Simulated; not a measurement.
**SnO2: single-point calculation**

The run: single-point calculation of SnO2 (slab, 6 atoms in the cell). Method and program: DFT PBE+D3(BJ), scalar-relativistic, plane waves, PAW, PAW set soft_1, no spin polarisation.

Figures and captions count atoms from 1; the log counts them from 0 in places.

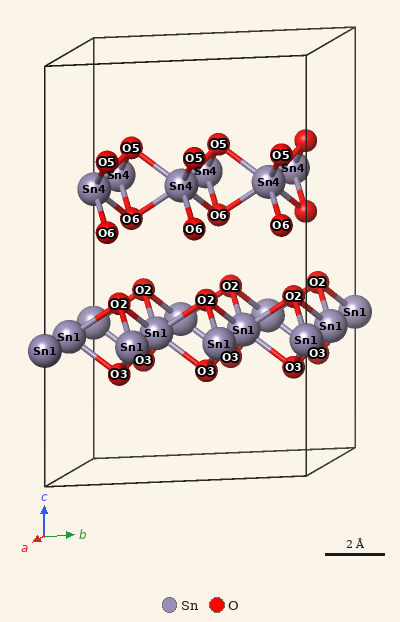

*The structure as given in the input (ball-and-stick view of the 2 × 3 repeat of the cell, with the vacuum cut short, seen slightly off an axis; atoms are numbered from 1 in the order of the input). An atom can appear more than once, as a periodic image.*

Near neighbours in the periodic cell (some may lie outside the picture): Sn has 6 O at 2.17 Å; O has 3 Sn at 2.17 Å.

### Summary

| quantity | value |
| --- | --- |
| outcome | converged |
| electrons treated | 52 |
| free energy | −14315.1919 eV |
| work function, top face | 8.15 eV |
| work function, bottom face | 8.15 eV |
| Fermi energy | −1.129 eV |
| gap on the k-point mesh | 0.41 eV |
| work function (upper face) | 8.15 eV |
| largest force (length of the vector) | 0.047 eV/Å |
| hardware | 1 thread of Arm Neoverse V2, 24 GiB of memory available, shared host |
| wall time | 20 s |
| peak memory | 0.41 GiB |

The program warns: the exchange-correlation potential is rough where the density is thin.

### Input
```yaml
crystal:
  lattice:
    - [3.0899079912, 0.0, 0.0]
    - [-1.5449539956, 2.6759388157, 0.0]
    - [0.0, 0.0, 22.421462272]
  atoms:
    - { symbol: Sn, position: [0.0, 0.0, 0.2555750155] }
    - { symbol: O, position: [0.3333333333, 0.6666666667, 0.3104494725] }
    - { symbol: O, position: [0.3333333333, 0.6666666667, 0.2007005585] }
    - { symbol: Sn, position: [1.1666666667, 1.3333333333, 0.4866362671] }
    - { symbol: O, position: [0.8333333333, 0.6666666667, 0.5415107242] }
    - { symbol: O, position: [0.8333333333, 0.6666666667, 0.4317618101] }
basis:
  ecutwfc: 420
kpoints:
  mp_grid: { grid: [9, 9, 1] }
hamiltonian:
  xc: pbe
  pseudopotentials: { kind: paw, paw: { folder: soft_1 } }
  dispersion: d3bj
scf:
  occupations: { method: gaussian, width: 0.05 }
output:
  forces: true
  eigenvalues: true
  write_density: true
  write_potential: true
  elf: true
  volumetric_format: npy
efield:
  axis: 3
  dipole_correction: true
  ramp_width: 0.04
```

Command:
```bash
dft run input.yaml --threads 1 --pin off --max-ram 3072MiB --backend cpu --events-out ev --progress --plain --runs-dir out
```

### Log
```
Engine: dft, aarch64-unknown-linux-gnu
Pseudopotentials: kind: paw
Pseudopotential: Sn, paw, valence charge 14, recommended cutoff 420 eV (normal), [file]
Pseudopotential: O, paw, valence charge 6, recommended cutoff 420 eV (normal), [file]
Functional definition: PBE
  parameter kappa = 0.804
  parameter beta = 0.06672455060314922
  exchange = pbe_x(kappa = kappa, mu = beta*pi^2/3)
  correlation = pbe_c(beta = beta)
Crystal: 6 atoms, lattice volume = 185.390 Å³
Basis set: ecut = 420 eV, 3615 PW (Γ), exchange–correlation on 48×48×300 points (8 copies of the dense FFT grid, shifted against one another)
Bands: 32, of which v1, the nominal top of the filled ones, is band 26 counted from 1 (25 counted from 0)
Symmetry: 2 space group operations
k-points: 25 of 81 (time reversal used)
Non-local potential: Sn, projectors of the file, l = 0: 2, l = 1: 2, l = 2: 2, l = 3: 1
Non-local potential: O, projectors of the file, l = 0: 2, l = 1: 2, l = 2: 1
PAW form: soft (Blöchl's): semilocal exchange-correlation on the pseudo side does not see the compensation charge
PAW one-centre angular grid: Sn, 590 points (default); XC on 64 Gauss nodes
PAW one-centre angular grid: O, 110 points (default); XC on 64 Gauss nodes
Initial density: superposition of atomic densities (neutral atoms: chi_scale 0, normalization atom)
Initial wavefunctions: pseudopotential atomic-orbital guess
Functional: x = pbe(κ = 0.804, μ = 0.2195149727645171), c = pbe(β = 0.06672455060314922)
SCF iter   1: F=—  HF=-14321.039311 eV  |F-HF|=—  |Δ(HF+E_count)|=         —  Δρ=9.97e-2  dr2=2.23e1  ethr=3.10e-3  p=-0.000 e·Å  D=-1.13e-7 V/Å  ΔV_dip=0.00 eV  dr2_dipole=2.80e-8  V_vac-E_F(+/−)=9.52/9.52 eV  ⟨swp⟩=7.9  Hψ=4093  notcnv=0
efield: sawtooth ramp at fractional position 0.8511 (placed from the atoms, in the widest stretch of the axis that holds none; the zero of the levels goes with the place), width 0.0400; the density the first Hamiltonian is built on has a dipole p = -0.000 e·Å; the dipole correction subtracts the counter field D = -1.13e-7 V/Å, which shifts the + side's vacuum level by +0.00 eV against the − side's; the planar-averaged density in the ramp window peaks in size at 1.9e-6 e/Å³
preconditioner: auto → none  [insulator: Δε(μ)=2.231 eV  Ē_g=17.771 eV  σ=0.050 eV  W_gap=1.00  n_scr=14 (ndim 8)  ℏωp=19.7 eV  f_vac=0.542  D(μ)=0.00/eV (n_scr^D=0)  ε∞_Penn≈2.2]
SCF iter   2: F=—  HF=-14318.022732 eV  |F-HF|=—  |Δ(HF+E_count)|=    3.02e0  Δρ=8.49e-2  dr2=1.09e1  ethr=3.10e-3  p=0.000 e·Å  D=1.17e-4 V/Å  ΔV_dip=-0.00 eV  dr2_dipole=1.67e-6  V_vac-E_F(+/−)=7.63/7.64 eV  ⟨swp⟩=4.1  Hψ=2477  notcnv=0  defer=49
preconditioner: auto → LDOS  [metal: Δε(μ)=0.038 eV  Ē_g=18.149 eV  σ=0.050 eV  W_gap=0.40  n_scr=14 (ndim 8)  ℏωp=19.7 eV  f_vac=0.552  D(μ)=1.66/eV (n_scr^D=8)  β→1.0]
SCF iter   3: F=—  HF=-14315.204287 eV  |F-HF|=—  |Δ(HF+E_count)|=    2.82e0  Δρ=9.31e-3  dr2=1.20e-1  ethr=3.10e-3  p=-0.000 e·Å  D=-9.76e-5 V/Å  ΔV_dip=0.00 eV  dr2_dipole=1.35e-7  V_vac-E_F(+/−)=8.35/8.35 eV  ⟨swp⟩=4.5  Hψ=2179  notcnv=0  defer=46
SCF iter   4: F=—  HF=-14315.193661 eV  |F-HF|=—  |Δ(HF+E_count)|=   1.06e-2  Δρ=1.70e-3  dr2=6.84e-3  ethr=2.31e-4  p=0.000 e·Å  D=4.08e-4 V/Å  ΔV_dip=-0.01 eV  dr2_dipole=1.71e-6  V_vac-E_F(+/−)=8.21/8.22 eV  ⟨swp⟩=2.8  Hψ=1504  notcnv=0  defer=47
SCF iter   5: F=—  HF=-14315.191856 eV  |F-HF|=—  |Δ(HF+E_count)|=   1.80e-3  Δρ=5.74e-4  dr2=4.83e-4  ethr=1.32e-5  p=-0.001 e·Å  D=-5.41e-4 V/Å  ΔV_dip=0.01 eV  dr2_dipole=1.53e-6  V_vac-E_F(+/−)=8.17/8.16 eV  ⟨swp⟩=2.9  Hψ=1474  notcnv=0  defer=47
SCF iter   6: F=—  HF=-14315.191900 eV  |F-HF|=—  |Δ(HF+E_count)|=   4.38e-5  Δρ=3.17e-4  dr2=1.73e-4  ethr=9.29e-7  p=0.000 e·Å  D=2.30e-5 V/Å  ΔV_dip=-0.00 eV  dr2_dipole=1.40e-13  V_vac-E_F(+/−)=8.15/8.15 eV  ⟨swp⟩=2.8  Hψ=1394  notcnv=0  defer=47
SCF iter   7: F=—  HF=-14315.191897 eV  |F-HF|=—  |Δ(HF+E_count)|=   3.29e-6  Δρ=1.23e-4  dr2=2.54e-5  ethr=3.32e-7  p=-0.000 e·Å  D=-8.38e-5 V/Å  ΔV_dip=0.00 eV  dr2_dipole=5.69e-8  V_vac-E_F(+/−)=8.15/8.15 eV  ⟨swp⟩=2.2  Hψ=967  notcnv=0  defer=47
SCF iter   8: F=—  HF=-14315.191906 eV  |F-HF|=—  |Δ(HF+E_count)|=   8.90e-6  Δρ=2.76e-5  dr2=1.18e-6  ethr=4.88e-8  p=-0.000 e·Å  D=-1.23e-4 V/Å  ΔV_dip=0.00 eV  dr2_dipole=1.13e-7  V_vac-E_F(+/−)=8.16/8.15 eV  ⟨swp⟩=2.8  Hψ=1341  notcnv=0  defer=47
SCF iter   9: F=—  HF=-14315.191907 eV  |F-HF|=—  |Δ(HF+E_count)|=   8.62e-7  Δρ=9.19e-6  dr2=2.93e-7  ethr=2.27e-9  p=-0.000 e·Å  D=-1.18e-4 V/Å  ΔV_dip=0.00 eV  dr2_dipole=9.08e-8  V_vac-E_F(+/−)=8.16/8.15 eV  ⟨swp⟩=2.8  Hψ=1413  notcnv=0  defer=47
SCF iter  10: F=—  HF=-14315.191907 eV  |F-HF|=—  |Δ(HF+E_count)|=   5.57e-8  Δρ=5.83e-6  dr2=1.81e-7  ethr=1.92e-10  p=-0.000 e·Å  D=-1.02e-4 V/Å  ΔV_dip=0.00 eV  dr2_dipole=7.15e-8  V_vac-E_F(+/−)=8.15/8.15 eV  ⟨swp⟩=22.6  Hψ=8015  notcnv=0
SCF iter  11: F=—  HF=-14315.191907 eV  |F-HF|=—  |Δ(HF+E_count)|=   5.12e-8  Δρ=5.72e-6  dr2=1.09e-7  ethr=3.47e-10  p=-0.000 e·Å  D=-6.93e-5 V/Å  ΔV_dip=0.00 eV  dr2_dipole=2.96e-8  V_vac-E_F(+/−)=8.15/8.15 eV  ⟨swp⟩=2.9  Hψ=1335  notcnv=0
SCF iter  12: F=-14315.191907 eV  HF=-14315.191907 eV  |F-HF|=1.65e-8  |Δ(HF+E_count)|=   6.89e-8  Δρ=2.05e-6  dr2=9.08e-9  ethr=1.92e-10  p=-0.000 e·Å  D=-1.09e-5 V/Å  ΔV_dip=0.00 eV  dr2_dipole=7.94e-10  V_vac-E_F(+/−)=8.15/8.15 eV  ⟨swp⟩=14.4  Hψ=7007  notcnv=0
SCF 1 converged in 12 iterations: F = -14315.191907 eV  dr2 = 9.08e-9
  greatest PAW one-centre occupation: 0.995 electrons in one spin orbital (limit 2), on the Sn atom at site 3 (counted from 0), in its partial waves of l = 2
```

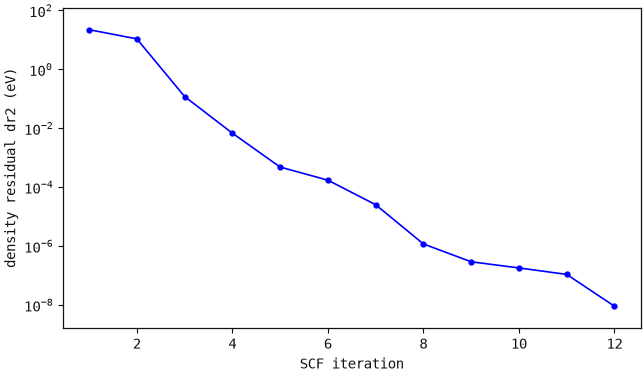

*Convergence of the self-consistent field: density residual dr2 against the SCF iteration.*

The residual falls at every step.

```
WARN: The output density's exchange-correlation potential varies sharply where the density is thin. Do not read a vacuum level from v_tot or v_xc, or from such a field of the output density. On a cell that repeats whose density bears no net charge and no dipole along the vacuum's axis use v_es (v_loc + v_h of the components); under efield.dipole_correction with no amplitude use v_es + v_field, which holds any external_charges[].barrier, or the levels of the report's work_function block, which leave it out; under a non-zero efield.amplitude the vacuum is tilted and has no level; on a cell that repeats and bears such a dipole with no correction it is tilted too, and efield.dipole_correction with no amplitude gives each side of its ramp a level where efield: is served; in a cell that repeats whose density bears a net charge (total_charge, or a fill off its count) it is curved and has none; of a slab under crystal.periodic whose density bears no net charge use v_es, which has a level on each side, short of where the two are joined; of another it falls or rises all the way out and has none; of a slab beside external_charges read slab_vacuum_level instead, which it has where they leave it neutral. The grid or the basis barely resolves most such structure, and the values can differ between equally converged runs; as a rule a tighter scf.convergence.dr2_threshold does not remove it. Where the density itself ripples (under the LDA too) a higher basis.ecutwfc lessens it. The files hold the spikes' plane waves up to the density's cutoff. Files: v_tot_of_output_density and the like, and their columns of v_z.tsv (output.write_potential); v_xc_of_output_density and the like, and their columns of v_comp_z.tsv (output.write_potential_components). Measured: with its Gaussian average of σ = 0.25 Å subtracted twice, the exchange-correlation potential is over 0.1 eV at 76 of the grid points where the equally averaged density (valence and model cores) is under 1e-3 e/Å³, and 0.212 eV at the most among them, at an averaged density of 8.9e-7 e/Å³. The input density's (outcome.potential() and, of a run that writes arrays, v_tot and v_xc) is over 0.1 eV, so measured, at 10 points of its own thin density, 0.115 eV at the most. See output.write_potential in the manual, Limitations
SCF converged after 12 iterations
Free energy (F): -14315.191907 eV
Harris-Foulkes:  -14315.191907 eV  (|F-HF|=1.65e-8)
Internal energy: -14315.191907 eV  (E = F + TS)
E sigma→0 (E₀):  -14315.191907 eV
Fermi energy:    -1.128595 eV
Dipole field:    D = 0.000029 V/Å  (p = 0.000029 e·Å, saw-weighted, corrected)
Work function:   Φ+ = 8.1534 eV   Φ− = 8.1540 eV
Levels:          The Fermi level and band energies are counted from a zero that moves with the ramp; work functions are not
--- Per-component energies (eV) ---
  E_band       = -687.876314
  E_kinetic    = 1008.011484
  E_local      = -40511.693603  (includes V_loc(G=0)·N_el)
  E_nonlocal   = 498.994353
  E_hartree    = 19832.813873
  E_xc         = -535.363791
  E_vxc        = -522.894663  (∫ρ·V_xc dr)
  E_paw        = -9393.681515  (= ΣΔE_a)
  E_vpaw       = -825.925036  (= ΣTr[D̂ρ^β])
  E_aug_tail   = 0.003382  (compensation charges beyond the density's cutoff)
  E_efield     = 0.000000  (sawtooth field / dipole correction)
  E_vefield    = 0.000000  (∫n·V_field dr)
  E_ewald      = 14786.624451
  E_disp       = -0.900542  (pairwise vdW)
  E_smearing   = -0.000000  (= −TS)
  E_closure    = -0.000000  (closes the sum)
  Σ components = -14315.191907   (vs F -14315.191907, Δ=0.00e0)
--- Forces (eV/Å), atoms counted from 1 ---
  atom   1  Sn     0.00000000    -0.00750816     0.04667763
  atom   2  O      0.00000000    -0.00072902    -0.02782321
  atom   3  O      0.00000000     0.00019276     0.01437220
  atom   4  Sn     0.00000000     0.00750756    -0.04660613
  atom   5  O      0.00000000    -0.00019296    -0.01439891
  atom   6  O      0.00000000     0.00072948     0.02777670
  max |Σ_I F_I| component: 1.72e-6 eV/Å
--- Band table (eV; the first three rows and the last of 25) ---
  k-point 0: bands = ["-22.1972", "-22.1972", "-22.1970", "-22.1969", "-22.1253", "-22.1250", "-21.8633", "-21.8630", "-21.8630", "-21.8627", "-19.9699", "-19.9231", "-18.2792", "-18.2059", "-7.1749", "-6.9764", "-2.8301", "-2.8169", "-2.8015", "-2.7829", "-2.4479", "-2.2787", "-2.2659", "-2.2493", "-2.2272", "-1.9061", "-0.9245", "-0.4832", "4.2299", "4.5481", "6.7308", "6.9280"]
  k-point 1: bands = ["-22.2641", "-22.2636", "-22.1581", "-22.1578", "-22.0686", "-22.0683", "-21.9429", "-21.9421", "-21.8706", "-21.8703", "-19.8157", "-19.7698", "-18.1235", "-18.0526", "-7.2125", "-7.0503", "-3.5456", "-3.3795", "-2.9939", "-2.9464", "-2.7268", "-2.6978", "-2.3340", "-2.3011", "-2.2473", "-1.8011", "-0.2142", "0.0886", "4.8210", "5.1079", "6.9665", "7.1657"]
  k-point 2: bands = ["-22.3854", "-22.3844", "-22.1234", "-22.1214", "-22.0578", "-22.0575", "-21.9699", "-21.9696", "-21.8891", "-21.8888", "-19.3992", "-19.3556", "-17.7437", "-17.6786", "-7.4334", "-7.3527", "-4.4987", "-4.2181", "-3.6824", "-3.6121", "-3.3932", "-3.3449", "-2.3568", "-2.2977", "-2.1291", "-1.6384", "0.8443", "1.0377", "5.9336", "5.9629", "6.1088", "6.3673"]
  k-point 24: bands = ["-22.4527", "-22.4523", "-22.3357", "-22.3347", "-22.0256", "-22.0254", "-21.9580", "-21.9577", "-21.8199", "-21.8194", "-18.5786", "-18.5588", "-17.1281", "-17.1027", "-7.9880", "-7.9300", "-5.1152", "-5.0775", "-4.7211", "-4.6233", "-4.5206", "-4.3801", "-2.8572", "-2.7977", "-1.6801", "-1.5033", "2.2740", "2.3787", "4.3007", "4.3192", "7.8253", "8.0817"]
```

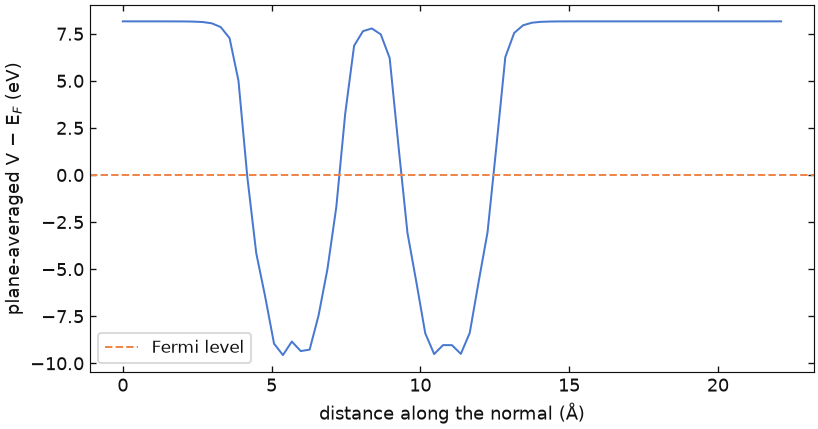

*Plane average of the electrostatic potential energy of an electron across the cell, from the Fermi level.*

The vacuum level lies 8.15 eV above the Fermi level.

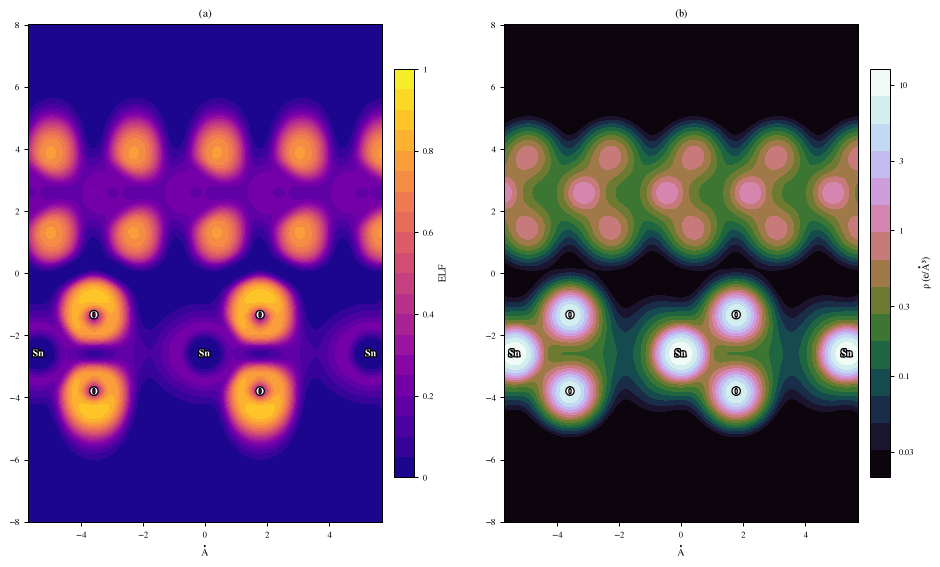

*(a) ELF; (b) valence charge density (pseudo) on the (110) plane of the calculation cell, a cut from vacuum to vacuum.*

Sn–O (2.17 Å): the density is about 0.54 e/Å³ at the midpoint; the ELF is about 0.30 at the midpoint. The density dies away to nearly zero in the vacuum. The fields are those of the smooth PAW valence density.

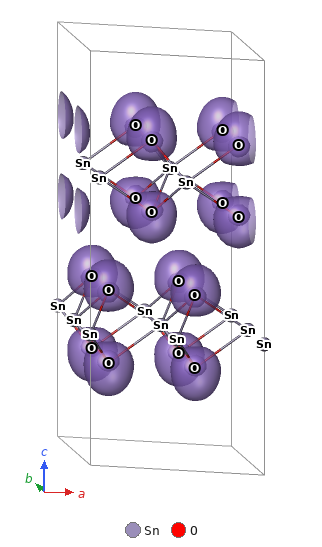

*Isosurface of the ELF at 0.7 (purple), seen slightly off an axis. Core shells and regions of very low density are left out. Sticks mark near contacts.*

Along the contacts the grid gives the following. Sn–O (2.17 Å): the ELF is about 0.30 at the midpoint.
